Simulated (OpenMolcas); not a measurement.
# Run report: CH2BrI, single-point calculation (part 1 of 3)

CH2BrI, SMILES BrCI, computed with CASSCF/ANO-R1, sfX2C (OpenMolcas 26.06).

The geometry comes from this level: PBE0-D4/def2-TZVP.

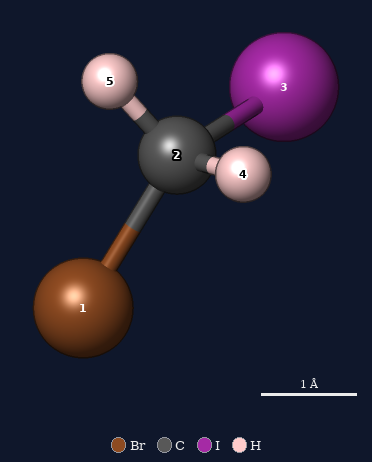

*The structure (ball-and-stick view, seen at a tilt; atoms are numbered from 1 in the order of the input).*

Bond lengths as drawn: Br–C 1.92 Å, C–H 1.08 Å and C–I 2.13 Å.

Input
```
>>> EXPORT MOLCAS_PRINT=2

&GATEWAY
  Coord=input.xyz
  Basis=ANO-R0
  Group=NoSym

&SEWARD

&RASSCF
  FileOrb=$CurrDir/step1.ScfOrb
  Spin=1
  Nactel=6 0 0
  Inactive=45
  Ras2=6
  OrbListing=Nothing
>>> COPY $Project.RunFile RUNFIL1
>>> COPY $Project.RasOrb INPORB

&GATEWAY
  Coord=input.xyz
  Basis=ANO-R1
  Group=NoSym
  RICD

&SEWARD
>>> COPY $Project.RunFile RUNFIL2

&EXPBAS

&RASSCF
  FileOrb=$Project.ExpOrb
  Spin=1
  Nactel=6 0 0
  Inactive=45
  Ras2=6
  OrbListing=Nothing
  OrbAppear=Compact
```

File input.xyz
```
5

Br    -1.807600    -0.091200     0.355300
C      0.027600     0.081600    -0.181200
I      1.424400    -0.779400     1.170600
H      0.257900     1.138200    -0.252900
H      0.147500    -0.422800    -1.133000
```

Launch command:
```bash
export MOLCAS_MEM=1860
pymolcas step2.inp > step2.log
```

Log
```
--- Start Module: gateway ---

                                              &GATEWAY

                       available to each process: 1.9 GB of memory, 1 thread

++    Symmetry information:
      ---------------------

                    Character Table for C1

                             E
                    a        1  x, y, xy, Rz, z, xz, Ry, yz, Rx, I
--

++    Basis set information:
      ----------------------

      Basis set label: BR.ANO-R...4S3P1D.

      Electronic valence basis set:
      ------------------
      Associated Effective Charge  35.000000 au
      Associated Actual Charge     35.000000 au
      Nuclear Model: Finite nucleus - Gaussian distribution
        Gaussian exponent, Xi/bohr**(-2):  2.43055E+08

      Shell  nPrim  nBasis  Cartesian Spherical Contaminant
         s      21       4        X
         p      15       3        X
         d       9       1                 X

      Basis set label: C.ANO-R...2S1P.

      Electronic valence basis set:
      ------------------
      Associated Effective Charge   6.000000 au
      Associated Actual Charge      6.000000 au
      Nuclear Model: Finite nucleus - Gaussian distribution
        Gaussian exponent, Xi/bohr**(-2):  6.80775E+08

      Shell  nPrim  nBasis  Cartesian Spherical Contaminant
         s      12       2        X
         p       7       1        X

      Basis set label: I.ANO-R...5S4P2D.

      Electronic valence basis set:
      ------------------
      Associated Effective Charge  53.000000 au
      Associated Actual Charge     53.000000 au
      Nuclear Model: Finite nucleus - Gaussian distribution
        Gaussian exponent, Xi/bohr**(-2):  1.84442E+08

      Shell  nPrim  nBasis  Cartesian Spherical Contaminant
         s      23       5        X
         p      18       4        X
         d      12       2                 X

      Basis set label: H.ANO-R...1S.

      Electronic valence basis set:
      ------------------
      Associated Effective Charge   1.000000 au
      Associated Actual Charge      1.000000 au
      Nuclear Model: Finite nucleus - Gaussian distribution
        Gaussian exponent, Xi/bohr**(-2):  2.12482E+09

      Shell  nPrim  nBasis  Cartesian Spherical Contaminant
         s       7       1        X
--

++    Molecular structure info:
      -------------------------

                    ************************************************
                    **** Cartesian Coordinates / bohr, angstrom ****
                    ************************************************

     Center  Label                x              y              z                     x              y              z
        1      BR1             -3.415869      -0.172343       0.671420             -1.807600      -0.091200       0.355300
        2      C2               0.052156       0.154202      -0.342418              0.027600       0.081600      -0.181200
        3      I3               2.691726      -1.472853       2.212113              1.424400      -0.779400       1.170600
        4      H4               0.487360       2.150886      -0.477912              0.257900       1.138200      -0.252900
        5      H5               0.278735      -0.798976      -2.141060              0.147500      -0.422800      -1.133000

                    ***************************************
                    *    InterNuclear Distances / bohr    *
                    ***************************************

               1 BR1           2 C2            3 I3            4 H4            5 H5
    1 BR1      0.000000
    2 C2       3.627906        0.000000
    3 I3       6.431779        4.017495        0.000000
    4 H4       4.685462        2.048050        5.022643        0.000000
    5 H5       4.685382        2.048169        5.022624        3.392827        0.000000

                    *******************************************
                    *    InterNuclear Distances / angstrom    *
                    *******************************************

               1 BR1           2 C2            3 I3            4 H4            5 H5
    1 BR1      0.000000
    2 C2       1.919805        0.000000
    3 I3       3.403551        2.125967        0.000000
    4 H4       2.479440        1.083782        2.657868        0.000000
    5 H5       2.479397        1.083844        2.657858        1.795407        0.000000

                    **************************************
                    *    Valence Bond Angles / degree    *
                    **************************************
                          Atom centers                 Phi
                      4 H4       2 C2       5 H5       111.85
--

            Nuclear Potential Energy            467.64832929 au

--- Stop Module: gateway /rc=_RC_ALL_IS_WELL_ ---

--- Start Module: seward ---

                                              &SEWARD

                       available to each process: 1.9 GB of memory, 1 thread

               SEWARD will generate:
                  Multipole Moment integrals up to order  2
                  Kinetic Energy integrals
                  Nuclear Attraction integrals (finite nuclei - Gaussian type)
                  One-Electron Hamiltonian integrals
                  Velocity integrals
                  Relativistic X2C integrals
                  Orbital angular momentum around (  0.3340  -0.8975   1.4873 )
                  Velocity quadrupole around (  0.3340  -0.8975   1.4873 )
                  Atomic mean-field integrals
                  Two-Electron Repulsion integrals

                   Integrals are discarded if absolute value <: 1.00E-14
                   Integral cutoff threshold is set to       <: 1.00E-16

            Nuclear Potential Energy            467.64832929 au

      Basis set specifications :
      Symmetry species         a
      Basis functions           52

--- Stop Module: seward /rc=_RC_ALL_IS_WELL_ ---
--- Module seward spent 5 seconds ---

--- Start Module: rasscf ---

                                              &RASSCF

                       available to each process: 1.9 GB of memory, 1 thread

      Header of the ONEINT file:
      --------------------------

      OrdInt status: non-squared

      Cartesian coordinates in angstrom:
      -----------------------------------------------------
      No.  Label        X            Y            Z
      -----------------------------------------------------
       1   BR1       -1.80760000  -0.09120000   0.35530000
       2   C2         0.02760000   0.08160000  -0.18120000
       3   I3         1.42440000  -0.77940000   1.17060000
       4   H4         0.25790000   1.13820000  -0.25290000
       5   H5         0.14750000  -0.42280000  -1.13300000
      -----------------------------------------------------
      Nuclear repulsion energy =  467.64832929

++    Wave function specifications:
      -----------------------------

      Number of closed shell electrons          90
      Number of electrons in active shells       6
      Max number of holes in RAS1 space          0
      Max nr of electrons in RAS3 space          0
      Number of inactive orbitals               45
      Number of active orbitals                  6
      Number of secondary orbitals               1
      Spin quantum number                      0.0
      State symmetry                             1
--

++    Orbital specifications:
      -----------------------

      Symmetry species                           1
                                                 a
      Frozen orbitals                            0
      Inactive orbitals                         45
      Active orbitals                            6
      RAS1 orbitals                              0
      RAS2 orbitals                              6
      RAS3 orbitals                              0
      Secondary orbitals                         1
      Deleted orbitals                           0
      Number of basis functions                 52
--

++    CI expansion specifications:
      ----------------------------

      Number of CSFs                           175
      Number of spin combinations              210
      Number of determinants                   400
      Number of root(s) required                 1
      Root chosen for geometry opt.              1
      CI root used                               1

      highest root included in the CI            1
      max. size of the explicit Hamiltonian    175
--

++    Optimization specifications:
      ----------------------------

      RASSCF algorithm: Conventional
      Maximum number of macro iterations       200
      Maximum number of SX iterations          100
      Threshold for RASSCF energy            1.000E-08
      Threshold for max MO rotation          1.000E-01
      Threshold for max BLB element          1.000E-04
      Level shift parameter                  5.000E-01
      Make Quasi-Newton update
--

      The MO-coefficients are taken from the file:
      step1.ScfOrb
      Title: SCF orbitals

      Total molecular charge    0.00

      ************************************************************************************************************************
      *                                            Wave function control section                                             *
      ************************************************************************************************************************

                                         RASSCF iterations: Energy and convergence statistics
                                         ----------------------------------------------------

          iter iter root      energy       change     param      element    value   shift minimum  type update hh:mm:ss
 Nr of preliminary CI iterations:   1
      Total energies have been shifted. Add                -9000.00 au
        1   1    9    1  -756.03180433    0.00E+00  -5.11E-01*  44  46 1  2.27E-03*  0.00   0.00    SX    NO    0:00:00
        2   1   23    1  -756.04510701   -1.33E-02* -2.69E-01*  44  46 1  1.02E-02*  0.00   0.00    SX    NO    0:00:00
        3   1   22    1  -756.05572502   -1.06E-02*  3.85E-01*  40  49 1  7.76E-03*  0.00   0.00    SX    NO    0:00:00
        4   1   11    1  -756.06544778   -9.72E-03* -1.03E-01*  40  50 1  4.27E-03*  0.00   0.00    SX    NO    0:00:00
        5   1   12    1  -756.06672156   -1.27E-03* -1.66E-01*  43  51 1  2.69E-03*  0.00   2.50    QN   YES    0:00:00
 ###############################################################################
 ###    WARNING: Large orbital rotation.                                     ###
 ###############################################################################
      Molecular orbital  47 of symmetry 1 MO space 2  weight is    0.337302
        6   1   16    1  -756.06897688   -2.26E-03*  4.42E-01*  39  51 1  4.64E-03*  0.00   2.50    QN   YES    0:00:00
        7   1   28    1  -756.08898312   -2.00E-02* -1.53E-01*  39  50 1 -1.03E-02*  0.00   0.00    SX    NO    0:00:00
        8   1   11    1  -756.09259499   -3.61E-03*  6.66E-02   40  50 1  2.18E-03*  0.00   1.34    QN   YES    0:00:00
        9   1   10    1  -756.09310932   -5.14E-04* -4.99E-02   42  50 1  1.71E-03*  0.00   1.59    QN   YES    0:00:00
       10   1   10    1  -756.09338873   -2.79E-04* -1.00E-01*  51  52 1  1.16E-03*  0.00   2.42    QN   YES    0:00:00
       11   1   10    1  -756.09384512   -4.56E-04* -1.70E-01*  41  50 1  1.54E-03*  0.00   2.39    QN   YES    0:00:00
       12   1   10    1  -756.09448071   -6.36E-04* -1.18E-01*  42  50 1 -4.42E-03*  0.00   1.41    QN   YES    0:00:00
       13   1   10    1  -756.09490725   -4.27E-04* -7.98E-02   42  50 1 -5.78E-03*  0.00   1.58    QN   YES    0:00:00
       14   1   11    1  -756.09550575   -5.99E-04* -6.71E-02   42  50 1 -5.06E-03*  0.00   2.36    QN   YES    0:00:00
       15   1   10    1  -756.09618771   -6.82E-04* -2.98E-02   42  50 1 -2.05E-03*  0.00   1.51    LS   YES    0:00:00
       16   1   10    1  -756.09628019   -9.25E-05*  2.97E-02   48  52 1 -1.49E-03*  0.00   1.19    QN   YES    0:00:00
       17   1    9    1  -756.09636613   -8.59E-05*  2.91E-02   42  51 1  9.58E-04*  0.00   2.07    LS   YES    0:00:00
       18   1    9    1  -756.09639739   -3.13E-05*  2.17E-02   41  50 1 -8.72E-04*  0.00   1.09    QN   YES    0:00:00
       19   1    9    1  -756.09643084   -3.35E-05*  1.92E-02   41  50 1 -6.45E-04*  0.00   1.93    LS   YES    0:00:00
       20   1    9    1  -756.09644101   -1.02E-05*  4.12E-03   39  50 1  6.56E-04*  0.00   1.05    QN   YES    0:00:00
       21   1    8    1  -756.09644543   -4.42E-06*  1.79E-03   42  51 1 -1.78E-04*  0.00   1.25    QN   YES    0:00:00
       22   1    7    1  -756.09644598   -5.58E-07* -7.91E-04   42  50 1 -5.31E-05   0.00   1.36    QN   YES    0:00:00
       23   1    7    1  -756.09644615   -1.65E-07*  7.46E-04   39  50 1 -4.93E-05   0.00   1.61    QN   YES    0:00:00
       24   1    6    1  -756.09644622   -6.77E-08* -1.92E-04   42  51 1  2.47E-05   0.00   1.27    QN   YES    0:00:00
       25   1    6    1  -756.09644623   -9.58E-09   7.35E-05   39  51 1 -8.35E-06   0.00   1.27    QN   YES    0:00:00
      Convergence after 25 iterations
       26   1    6    1  -756.09644623   -1.20E-09   7.35E-05   39  50 1  3.05E-06   0.00   1.27    QN   YES    0:00:00

      ************************************************************************************************************************
                                                      Wave function printout:
                       occupation of active orbitals, and spin coupling of open shells (u,d: Spin up or down)
      ************************************************************************************************************************

      Note: transformation to natural orbitals
      has been made, which may change the order of the CSFs.

      printout of CI-coefficients larger than  0.05 for root  1
      energy=   -9756.096446
      conf/sym  111111     Coeff  Weight
             1  222000  -0.97119 0.94322
            12  220ud0  -0.06175 0.00381
            13  220020   0.10629 0.01130
            34  202002   0.07571 0.00573
            41  022200   0.12859 0.01653
            42  022ud0   0.05092 0.00259

      Natural orbitals and occupation numbers for root  1
      sym 1:   1.948560   1.978337   1.956787   0.052012   0.042333   0.021971

      ************************************************************************************************************************
      *                                                    Final results                                                     *
      ************************************************************************************************************************

++    Final optimization conditions:
      ------------------------------

      Average CI energy                           -9756.09644623
      RASSCF energy for state  1                  -9756.09644623
      Super-CI energy                                -0.00000000
      RASSCF energy change                           -0.00000000
      Max change in MO coefficients              -1.066E-04
      Max non-diagonal density matrix element     7.347E-05
      Maximum BLB matrix element                  3.050E-06
      (orbital pair  39,  50 in symmetry   1)
      Norm of electronic gradient            8.306E-06
--

      Final state energy(ies):
      ------------------------

::    RASSCF root number  1 Total energy:  -9756.09644623
      Von Neumann Entropy (Root   1) =  0.40915

      Mulliken population analysis for root number:  1
      -----------------------------------------------

++    Molecular charges:
      ------------------

      Mulliken charges per centre
      ---------------------------

                BR1     C2      I3      H4      H5
      Total   34.9458  6.7962 52.8850  0.6972  0.6759

      N-E      0.0542 -0.7962  0.1150  0.3028  0.3241

      Total electronic charge=   96.000000

      Total            charge=   -0.000000
--

      Expectation values of various properties for root number:  1
      -----------------------------------------------------------

++    Molecular properties:
      ---------------------

      Charge (e):
                      =   -0.0000
      Dipole Moment (debye):
      Origin of the operator (angstrom)=    0.1767   -0.4749    0.7870
                   X=  4.1733E-01               Y=  2.5621E-01               Z= -6.9312E-01           Total=  8.4866E-01
      Quadrupole Moment (debye*angstrom):
      Origin of the operator (angstrom)=    0.1767   -0.4749    0.7870
                  XX= -5.3822E+01              XY= -6.3637E-02              XZ=  1.1765E-01              YY= -5.3386E+01
                  YZ= -5.9524E-01              ZZ= -5.2259E+01
      In traceless form (debye*angstrom)
                  XX= -9.9916E-01              XY= -9.5456E-02              XZ=  1.7648E-01              YY= -3.4592E-01
                  YZ= -8.9286E-01              ZZ=  1.3451E+00
--

      LoProp population analysis for root number:  1
      -----------------------------------------------

++    LoProp analysis:
      ----------------

++    Static properties:
      ------------------

      LoProp Charges per center

                   BR1      C2       I3       H4       H5
      Nuclear     35.0000   6.0000  53.0000   1.0000   1.0000
      Electronic -34.9309  -6.6433 -52.8782  -0.7820  -0.7657

      Total        0.0691  -0.6433   0.1218   0.2180   0.2343
--

      Natural Bond Order analysis for root number:  1
```

Run time: the OpenMolcas run behind this (5 atoms in its input) took 32 s of wall time on one thread of Arm Neoverse V2. The host was shared with other jobs, which can slow a run.
